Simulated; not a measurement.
## Molecular dynamics of WH₂Cl₂F₃ (part 1 of 4)

WH₂Cl₂F₃, multiplicity 2, computed with UKS PBE/def2-SVP.

It belongs to a series of runs on one base structure; here: dynamics from the highest image of the converged band. Figures and captions count atoms from 1; the log counts them from 0 in places.

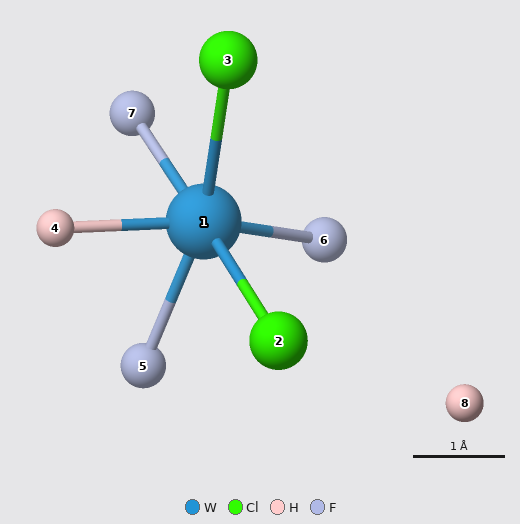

Fig. 1: The input geometry (ball-and-stick view, seen at a tilt; atoms are numbered from 1 in the order of the input). Sticks mark near contacts.

The input:
```yaml
crystal:
  periodic: [false, false, false]
  atoms:
    - { symbol: W, position_ang: [0.099763, -0.000447, 0.186105] }
    - { symbol: Cl, position_ang: [0.111391, 0.703598, 2.382305] }
    - { symbol: Cl, position_ang: [2.333098, 0.469504, 0.13804] }
    - { symbol: H, position_ang: [-0.181061, 1.552818, -0.491165] }
    - { symbol: F, position_ang: [-1.767825, 0.220888, 0.247857] }
    - { symbol: F, position_ang: [-0.344375, -1.84027, 0.365562] }
    - { symbol: F, position_ang: [0.245774, -0.389529, -1.641532] }
    - { symbol: H, position_ang: [0.043233, -0.846563, 3.912827] }
magnetization:
  spin_polarized: true
  initial_magnetization: 1
basis:
  gaussian: { orbitals: def2-SVP }
hamiltonian:
  xc: pbe
md:
  timestep: 0.5
  n_steps: 200
  ensemble: nve
  temperature: 100.0
  initial_velocities: maxwell_boltzmann
  seed: 2413
```

Run on 4 threads of Arm Neoverse V2, 24 GiB of memory available, shared host.

Command:
```bash
dft run input.yaml --threads 4 --pin off --max-ram 5120MiB --backend cpu --events-out ev --progress --plain --runs-dir out
```

Log:
```
Engine: dft, aarch64-unknown-linux-gnu
Functional definition: PBE
  parameter kappa = 0.804
  parameter beta = 0.06672455060314922
  exchange = pbe_x(kappa = kappa, mu = beta*pi^2/3)
  correlation = pbe_c(beta = beta)
1257 factors; their error is unknown
mean field evaluation 1: about -35018.6530 eV, gradient 4.5e1 eV
mean field evaluation 2: about -34798.9837 eV, gradient 2.3e2 eV
mean field evaluation 4: about -35022.3756 eV, gradient 3.2e1 eV
mean field evaluation 8: about -35026.0966 eV, gradient 1.1e0 eV
mean field evaluation 16: about -35026.0248 eV, gradient 5.2e-3 eV
mean field -35026.02483008 eV, -1287.1826710132 hartree, gradient 4.9e-5 eV, S^2 0.757163; 2 other end points of the search recorded, 0 dependent functions left out
the calculation of the forces begins
reference -35026.02490228 eV, -1287.1826736663 hartree; 39, 38 occupied and 81, 82 virtual orbitals, 1257 factors
md step     0: t =     0.00 fs  T =   100.0 K  F+E_penalty+E_count = -35026.02483008 eV  E_kin = 0.077556 eV  conserved = -35025.94727408 eV  (62 SCF iters)
these checks for a lower state are left out or cut short: starts, cluster_reference, orbital_swaps, neighbouring_geometries, increment
1257 factors; their error is unknown
mean field evaluation 32: about -35026.1023 eV, gradient 2.6e0 eV
mean field -35026.02454601 eV, -1287.1826605739 hartree, gradient 1.4e-5 eV, S^2 0.757340; 0 other end points of the search recorded, 0 dependent functions left out
the calculation of the forces begins
reference -35026.02461819 eV, -1287.1826632261 hartree; 39, 38 occupied and 81, 82 virtual orbitals, 1257 factors
md step     1: t =     0.50 fs  T =    99.6 K  F+E_penalty+E_count = -35026.02454601 eV  E_kin = 0.077275 eV  conserved = -35025.94727137 eV  (41 SCF iters)
[... from here on the SCF iterations and repeated set-up lines of each step are left out, up to the last step ...]
md step     2: t =     1.00 fs  T =    98.7 K  F+E_penalty+E_count = -35026.02378788 eV  E_kin = 0.076523 eV  conserved = -35025.94726534 eV  (42 SCF iters)
md step     3: t =     1.50 fs  T =    97.2 K  F+E_penalty+E_count = -35026.02264837 eV  E_kin = 0.075391 eV  conserved = -35025.94725692 eV  (42 SCF iters)
md step     4: t =     2.00 fs  T =    95.4 K  F+E_penalty+E_count = -35026.02125885 eV  E_kin = 0.074012 eV  conserved = -35025.94724722 eV  (42 SCF iters)
md step     5: t =     2.50 fs  T =    93.5 K  F+E_penalty+E_count = -35026.01977170 eV  E_kin = 0.072534 eV  conserved = -35025.94723740 eV  (41 SCF iters)
md step     6: t =     3.00 fs  T =    91.7 K  F+E_penalty+E_count = -35026.01834205 eV  E_kin = 0.071114 eV  conserved = -35025.94722851 eV  (42 SCF iters)
md step     7: t =     3.50 fs  T =    90.1 K  F+E_penalty+E_count = -35026.01711065 eV  E_kin = 0.069889 eV  conserved = -35025.94722143 eV  (40 SCF iters)
md step     8: t =     4.00 fs  T =    88.9 K  F+E_penalty+E_count = -35026.01618984 eV  E_kin = 0.068973 eV  conserved = -35025.94721677 eV  (41 SCF iters)
md step     9: t =     4.50 fs  T =    88.2 K  F+E_penalty+E_count = -35026.01565331 eV  E_kin = 0.068438 eV  conserved = -35025.94721490 eV  (39 SCF iters)
md step    10: t =     5.00 fs  T =    88.1 K  F+E_penalty+E_count = -35026.01553037 eV  E_kin = 0.068314 eV  conserved = -35025.94721587 eV  (39 SCF iters)
md step    11: t =     5.50 fs  T =    88.4 K  F+E_penalty+E_count = -35026.01580510 eV  E_kin = 0.068586 eV  conserved = -35025.94721943 eV  (40 SCF iters)
md step    12: t =     6.00 fs  T =    89.2 K  F+E_penalty+E_count = -35026.01642033 eV  E_kin = 0.069195 eV  conserved = -35025.94722506 eV  (41 SCF iters)
md step    13: t =     6.50 fs  T =    90.3 K  F+E_penalty+E_count = -35026.01728604 eV  E_kin = 0.070054 eV  conserved = -35025.94723199 eV  (40 SCF iters)
md step    14: t =     7.00 fs  T =    91.6 K  F+E_penalty+E_count = -35026.01829204 eV  E_kin = 0.071053 eV  conserved = -35025.94723932 eV  (42 SCF iters)
md step    15: t =     7.50 fs  T =    92.9 K  F+E_penalty+E_count = -35026.01932335 eV  E_kin = 0.072078 eV  conserved = -35025.94724578 eV  (41 SCF iters)
md step    16: t =     8.00 fs  T =    94.2 K  F+E_penalty+E_count = -35026.02027817 eV  E_kin = 0.073028 eV  conserved = -35025.94725034 eV  (42 SCF iters)
md step    17: t =     8.50 fs  T =    95.2 K  F+E_penalty+E_count = -35026.02108522 eV  E_kin = 0.073833 eV  conserved = -35025.94725190 eV  (41 SCF iters)
md step    18: t =     9.00 fs  T =    96.0 K  F+E_penalty+E_count = -35026.02171982 eV  E_kin = 0.074470 eV  conserved = -35025.94724997 eV  (41 SCF iters)
md step    19: t =     9.50 fs  T =    96.7 K  F+E_penalty+E_count = -35026.02221437 eV  E_kin = 0.074970 eV  conserved = -35025.94724403 eV  (41 SCF iters)
md step    20: t =    10.00 fs  T =    97.3 K  F+E_penalty+E_count = -35026.02266372 eV  E_kin = 0.075429 eV  conserved = -35025.94723442 eV  (40 SCF iters)
md step    21: t =    10.50 fs  T =    98.0 K  F+E_penalty+E_count = -35026.02322110 eV  E_kin = 0.075999 eV  conserved = -35025.94722181 eV  (39 SCF iters)
md step    22: t =    11.00 fs  T =    99.1 K  F+E_penalty+E_count = -35026.02408635 eV  E_kin = 0.076879 eV  conserved = -35025.94720740 eV  (39 SCF iters)
md step    23: t =    11.50 fs  T =   101.0 K  F+E_penalty+E_count = -35026.02548634 eV  E_kin = 0.078294 eV  conserved = -35025.94719254 eV  (39 SCF iters)
md step    24: t =    12.00 fs  T =   103.8 K  F+E_penalty+E_count = -35026.02765214 eV  E_kin = 0.080473 eV  conserved = -35025.94717901 eV  (38 SCF iters)
md step    25: t =    12.50 fs  T =   107.8 K  F+E_penalty+E_count = -35026.03079466 eV  E_kin = 0.083627 eV  conserved = -35025.94716783 eV  (39 SCF iters)
md step    26: t =    13.00 fs  T =   113.4 K  F+E_penalty+E_count = -35026.03508716 eV  E_kin = 0.087928 eV  conserved = -35025.94715954 eV  (39 SCF iters)
md step    27: t =    13.50 fs  T =   120.6 K  F+E_penalty+E_count = -35026.04065660 eV  E_kin = 0.093503 eV  conserved = -35025.94715390 eV  (39 SCF iters)
md step    28: t =    14.00 fs  T =   129.5 K  F+E_penalty+E_count = -35026.04758771 eV  E_kin = 0.100438 eV  conserved = -35025.94714976 eV  (41 SCF iters)
md step    29: t =    14.50 fs  T =   140.3 K  F+E_penalty+E_count = -35026.05594061 eV  E_kin = 0.108795 eV  conserved = -35025.94714550 eV  (40 SCF iters)
md step    30: t =    15.00 fs  T =   153.0 K  F+E_penalty+E_count = -35026.06577850 eV  E_kin = 0.118640 eV  conserved = -35025.94713851 eV  (66 SCF iters)
md step    31: t =    15.50 fs  T =   167.7 K  F+E_penalty+E_count = -35026.07720450 eV  E_kin = 0.130078 eV  conserved = -35025.94712653 eV  (41 SCF iters)
md step    32: t =    16.00 fs  T =   184.8 K  F+E_penalty+E_count = -35026.09039944 eV  E_kin = 0.143292 eV  conserved = -35025.94710746 eV  (41 SCF iters)
md step    33: t =    16.50 fs  T =   204.5 K  F+E_penalty+E_count = -35026.10565672 eV  E_kin = 0.158578 eV  conserved = -35025.94707901 eV  (41 SCF iters)
md step    34: t =    17.00 fs  T =   227.4 K  F+E_penalty+E_count = -35026.12341320 eV  E_kin = 0.176372 eV  conserved = -35025.94704082 eV  (42 SCF iters)
md step    35: t =    17.50 fs  T =   254.4 K  F+E_penalty+E_count = -35026.14426521 eV  E_kin = 0.197272 eV  conserved = -35025.94699284 eV  (41 SCF iters)
md step    36: t =    18.00 fs  T =   286.3 K  F+E_penalty+E_count = -35026.16897169 eV  E_kin = 0.222035 eV  conserved = -35025.94693689 eV  (41 SCF iters)
md step    37: t =    18.50 fs  T =   324.4 K  F+E_penalty+E_count = -35026.19843176 eV  E_kin = 0.251554 eV  conserved = -35025.94687781 eV  (41 SCF iters)
md step    38: t =    19.00 fs  T =   369.8 K  F+E_penalty+E_count = -35026.23362194 eV  E_kin = 0.286797 eV  conserved = -35025.94682525 eV  (41 SCF iters)
md step    39: t =    19.50 fs  T =   423.8 K  F+E_penalty+E_count = -35026.27546628 eV  E_kin = 0.328669 eV  conserved = -35025.94679735 eV  (40 SCF iters)
md step    40: t =    20.00 fs  T =   487.1 K  F+E_penalty+E_count = -35026.32458935 eV  E_kin = 0.377764 eV  conserved = -35025.94682566 eV  (41 SCF iters)
md step    41: t =    20.50 fs  T =   559.5 K  F+E_penalty+E_count = -35026.38087523 eV  E_kin = 0.433909 eV  conserved = -35025.94696644 eV  (40 SCF iters)
md step    42: t =    21.00 fs  T =   638.8 K  F+E_penalty+E_count = -35026.44271298 eV  E_kin = 0.495407 eV  conserved = -35025.94730591 eV  (39 SCF iters)
md step    43: t =    21.50 fs  T =   719.3 K  F+E_penalty+E_count = -35026.50584104 eV  E_kin = 0.557878 eV  conserved = -35025.94796268 eV  (38 SCF iters)
md step    44: t =    22.00 fs  T =   790.1 K  F+E_penalty+E_count = -35026.56182626 eV  E_kin = 0.612772 eV  conserved = -35025.94905382 eV  (39 SCF iters)
md step    45: t =    22.50 fs  T =   833.2 K  F+E_penalty+E_count = -35026.59677089 eV  E_kin = 0.646196 eV  conserved = -35025.95057466 eV  (39 SCF iters)
md step    46: t =    23.00 fs  T =   825.0 K  F+E_penalty+E_count = -35026.59203535 eV  E_kin = 0.639862 eV  conserved = -35025.95217319 eV  (39 SCF iters)
md step    47: t =    23.50 fs  T =   744.3 K  F+E_penalty+E_count = -35026.53015136 eV  E_kin = 0.577222 eV  conserved = -35025.95292953 eV  (40 SCF iters)
md step    48: t =    24.00 fs  T =   589.1 K  F+E_penalty+E_count = -35026.40847134 eV  E_kin = 0.456889 eV  conserved = -35025.95158188 eV  (39 SCF iters)
md step    49: t =    24.50 fs  T =   397.7 K  F+E_penalty+E_count = -35026.25618503 eV  E_kin = 0.308473 eV  conserved = -35025.94771240 eV  (39 SCF iters)
md step    50: t =    25.00 fs  T =   249.9 K  F+E_penalty+E_count = -35026.13710542 eV  E_kin = 0.193788 eV  conserved = -35025.94331755 eV  (39 SCF iters)
md step    51: t =    25.50 fs  T =   227.4 K  F+E_penalty+E_count = -35026.11835456 eV  E_kin = 0.176344 eV  conserved = -35025.94201060 eV  (39 SCF iters)
md step    52: t =    26.00 fs  T =   353.6 K  F+E_penalty+E_count = -35026.21929853 eV  E_kin = 0.274230 eV  conserved = -35025.94506825 eV  (39 SCF iters)
md step    53: t =    26.50 fs  T =   572.9 K  F+E_penalty+E_count = -35026.39411486 eV  E_kin = 0.444353 eV  conserved = -35025.94976144 eV  (37 SCF iters)
md step    54: t =    27.00 fs  T =   795.2 K  F+E_penalty+E_count = -35026.56951678 eV  E_kin = 0.616738 eV  conserved = -35025.95277856 eV  (36 SCF iters)
md step    55: t =    27.50 fs  T =   953.8 K  F+E_penalty+E_count = -35026.69297093 eV  E_kin = 0.739756 eV  conserved = -35025.95321489 eV  (38 SCF iters)
md step    56: t =    28.00 fs  T =  1027.7 K  F+E_penalty+E_count = -35026.74909726 eV  E_kin = 0.797073 eV  conserved = -35025.95202396 eV  (38 SCF iters)
md step    57: t =    28.50 fs  T =  1028.9 K  F+E_penalty+E_count = -35026.74837913 eV  E_kin = 0.797989 eV  conserved = -35025.95039047 eV  (38 SCF iters)
md step    58: t =    29.00 fs  T =   981.7 K  F+E_penalty+E_count = -35026.71032998 eV  E_kin = 0.761334 eV  conserved = -35025.94899615 eV  (38 SCF iters)
md step    59: t =    29.50 fs  T =   908.9 K  F+E_penalty+E_count = -35026.65291001 eV  E_kin = 0.704871 eV  conserved = -35025.94803870 eV  (38 SCF iters)
md step    60: t =    30.00 fs  T =   827.0 K  F+E_penalty+E_count = -35026.58885421 eV  E_kin = 0.641385 eV  conserved = -35025.94746958 eV  (39 SCF iters)
md step    61: t =    30.50 fs  T =   746.1 K  F+E_penalty+E_count = -35026.52583443 eV  E_kin = 0.578664 eV  conserved = -35025.94717067 eV  (40 SCF iters)
md step    62: t =    31.00 fs  T =   671.6 K  F+E_penalty+E_count = -35026.46787432 eV  E_kin = 0.520840 eV  conserved = -35025.94703444 eV  (40 SCF iters)
md step    63: t =    31.50 fs  T =   605.7 K  F+E_penalty+E_count = -35026.41676136 eV  E_kin = 0.469775 eV  conserved = -35025.94698666 eV  (40 SCF iters)
md step    64: t =    32.00 fs  T =   549.4 K  F+E_penalty+E_count = -35026.37307395 eV  E_kin = 0.426095 eV  conserved = -35025.94697941 eV  (83 SCF iters)
md step    65: t =    32.50 fs  T =   502.7 K  F+E_penalty+E_count = -35026.33684403 eV  E_kin = 0.389859 eV  conserved = -35025.94698535 eV  (40 SCF iters)
md step    66: t =    33.00 fs  T =   465.4 K  F+E_penalty+E_count = -35026.30794788 eV  E_kin = 0.360959 eV  conserved = -35025.94698862 eV  (41 SCF iters)
md step    67: t =    33.50 fs  T =   437.6 K  F+E_penalty+E_count = -35026.28633105 eV  E_kin = 0.339350 eV  conserved = -35025.94698064 eV  (41 SCF iters)
md step    68: t =    34.00 fs  T =   419.3 K  F+E_penalty+E_count = -35026.27213341 eV  E_kin = 0.325177 eV  conserved = -35025.94695630 eV  (40 SCF iters)
md step    69: t =    34.50 fs  T =   411.1 K  F+E_penalty+E_count = -35026.26576134 eV  E_kin = 0.318849 eV  conserved = -35025.94691251 eV  (42 SCF iters)
md step    70: t =    35.00 fs  T =   414.0 K  F+E_penalty+E_count = -35026.26793122 eV  E_kin = 0.321084 eV  conserved = -35025.94684756 eV  (42 SCF iters)
md step    71: t =    35.50 fs  T =   429.3 K  F+E_penalty+E_count = -35026.27969577 eV  E_kin = 0.332935 eV  conserved = -35025.94676074 eV  (43 SCF iters)
md step    72: t =    36.00 fs  T =   458.8 K  F+E_penalty+E_count = -35026.30245582 eV  E_kin = 0.355803 eV  conserved = -35025.94665316 eV  (44 SCF iters)
md step    73: t =    36.50 fs  T =   504.7 K  F+E_penalty+E_count = -35026.33794405 eV  E_kin = 0.391413 eV  conserved = -35025.94653076 eV  (42 SCF iters)
md step    74: t =    37.00 fs  T =   569.6 K  F+E_penalty+E_count = -35026.38814271 eV  E_kin = 0.441733 eV  conserved = -35025.94640957 eV  (43 SCF iters)
md step    75: t =    37.50 fs  T =   655.9 K  F+E_penalty+E_count = -35026.45505429 eV  E_kin = 0.508728 eV  conserved = -35025.94632660 eV  (43 SCF iters)
md step    76: t =    38.00 fs  T =   765.6 K  F+E_penalty+E_count = -35026.54016555 eV  E_kin = 0.593804 eV  conserved = -35025.94636175 eV  (41 SCF iters)
md step    77: t =    38.50 fs  T =   898.3 K  F+E_penalty+E_count = -35026.64332133 eV  E_kin = 0.696659 eV  conserved = -35025.94666259 eV  (41 SCF iters)
md step    78: t =    39.00 fs  T =  1048.6 K  F+E_penalty+E_count = -35026.76067606 eV  E_kin = 0.813220 eV  conserved = -35025.94745603 eV  (41 SCF iters)
md step    79: t =    39.50 fs  T =  1202.5 K  F+E_penalty+E_count = -35026.88164179 eV  E_kin = 0.932647 eV  conserved = -35025.94899523 eV  (42 SCF iters)
md step    80: t =    40.00 fs  T =  1333.5 K  F+E_penalty+E_count = -35026.98564290 eV  E_kin = 1.034228 eV  conserved = -35025.95141483 eV  (40 SCF iters)
md step    81: t =    40.50 fs  T =  1400.9 K  F+E_penalty+E_count = -35027.04092496 eV  E_kin = 1.086464 eV  conserved = -35025.95446138 eV  (40 SCF iters)
md step    82: t =    41.00 fs  T =  1357.4 K  F+E_penalty+E_count = -35027.00975940 eV  E_kin = 1.052749 eV  conserved = -35025.95701040 eV  (41 SCF iters)
md step    83: t =    41.50 fs  T =  1173.4 K  F+E_penalty+E_count = -35026.86679495 eV  E_kin = 0.910077 eV  conserved = -35025.95671839 eV  (40 SCF iters)
md step    84: t =    42.00 fs  T =   879.2 K  F+E_penalty+E_count = -35026.63314185 eV  E_kin = 0.681835 eV  conserved = -35025.95130714 eV  (42 SCF iters)
md step    85: t =    42.50 fs  T =   594.4 K  F+E_penalty+E_count = -35026.40364230 eV  E_kin = 0.461023 eV  conserved = -35025.94261968 eV  (42 SCF iters)
md step    86: t =    43.00 fs  T =   481.9 K  F+E_penalty+E_count = -35026.31197264 eV  E_kin = 0.373728 eV  conserved = -35025.93824500 eV  (41 SCF iters)
md step    87: t =    43.50 fs  T =   618.1 K  F+E_penalty+E_count = -35026.42235000 eV  E_kin = 0.479338 eV  conserved = -35025.94301223 eV  (42 SCF iters)
md step    88: t =    44.00 fs  T =   919.3 K  F+E_penalty+E_count = -35026.66467369 eV  E_kin = 0.712954 eV  conserved = -35025.95172013 eV  (42 SCF iters)
md step    89: t =    44.50 fs  T =  1221.8 K  F+E_penalty+E_count = -35026.90448774 eV  E_kin = 0.947547 eV  conserved = -35025.95694113 eV  (42 SCF iters)
md step    90: t =    45.00 fs  T =  1408.6 K  F+E_penalty+E_count = -35027.04955010 eV  E_kin = 1.092432 eV  conserved = -35025.95711841 eV  (42 SCF iters)
md step    91: t =    45.50 fs  T =  1452.2 K  F+E_penalty+E_count = -35027.08083919 eV  E_kin = 1.126238 eV  conserved = -35025.95460104 eV  (39 SCF iters)
md step    92: t =    46.00 fs  T =  1382.7 K  F+E_penalty+E_count = -35027.02405364 eV  E_kin = 1.072391 eV  conserved = -35025.95166275 eV  (38 SCF iters)
md step    93: t =    46.50 fs  T =  1246.9 K  F+E_penalty+E_count = -35026.91637137 eV  E_kin = 0.967037 eV  conserved = -35025.94933468 eV  (42 SCF iters)
md step    94: t =    47.00 fs  T =  1085.1 K  F+E_penalty+E_count = -35026.78934128 eV  E_kin = 0.841543 eV  conserved = -35025.94779859 eV  (41 SCF iters)
md step    95: t =    47.50 fs  T =   925.3 K  F+E_penalty+E_count = -35026.66450708 eV  E_kin = 0.717599 eV  conserved = -35025.94690827 eV  (42 SCF iters)
md step    96: t =    48.00 fs  T =   784.2 K  F+E_penalty+E_count = -35026.55461553 eV  E_kin = 0.608159 eV  conserved = -35025.94645632 eV  (42 SCF iters)
md step    97: t =    48.50 fs  T =   670.4 K  F+E_penalty+E_count = -35026.46623339 eV  E_kin = 0.519967 eV  conserved = -35025.94626622 eV  (44 SCF iters)
md step    98: t =    49.00 fs  T =   587.9 K  F+E_penalty+E_count = -35026.40217924 eV  E_kin = 0.455973 eV  conserved = -35025.94620618 eV  (46 SCF iters)
md step    99: t =    49.50 fs  T =   537.9 K  F+E_penalty+E_count = -35026.36338072 eV  E_kin = 0.417190 eV  conserved = -35025.94619100 eV  (45 SCF iters)
md step   100: t =    50.00 fs  T =   520.8 K  F+E_penalty+E_count = -35026.35010911 eV  E_kin = 0.403936 eV  conserved = -35025.94617305 eV  (42 SCF iters)
md step   101: t =    50.50 fs  T =   537.1 K  F+E_penalty+E_count = -35026.36266587 eV  E_kin = 0.416528 eV  conserved = -35025.94613800 eV  (48 SCF iters)
md step   102: t =    51.00 fs  T =   587.3 K  F+E_penalty+E_count = -35026.40159490 eV  E_kin = 0.455493 eV  conserved = -35025.94610161 eV  (47 SCF iters)
md step   103: t =    51.50 fs  T =   672.2 K  F+E_penalty+E_count = -35026.46745549 eV  E_kin = 0.521343 eV  conserved = -35025.94611230 eV  (45 SCF iters)
md step   104: t =    52.00 fs  T =   791.5 K  F+E_penalty+E_count = -35026.56012292 eV  E_kin = 0.613869 eV  conserved = -35025.94625342 eV  (108 SCF iters)
md step   105: t =    52.50 fs  T =   942.5 K  F+E_penalty+E_count = -35026.67758728 eV  E_kin = 0.730942 eV  conserved = -35025.94664479 eV  (43 SCF iters)
```

The PBE/def2-SVP dynamics run behind this (8 atoms in its input) took 9.3 min on 4 threads of Arm Neoverse V2. The machine was shared with other jobs. The program was a development build.
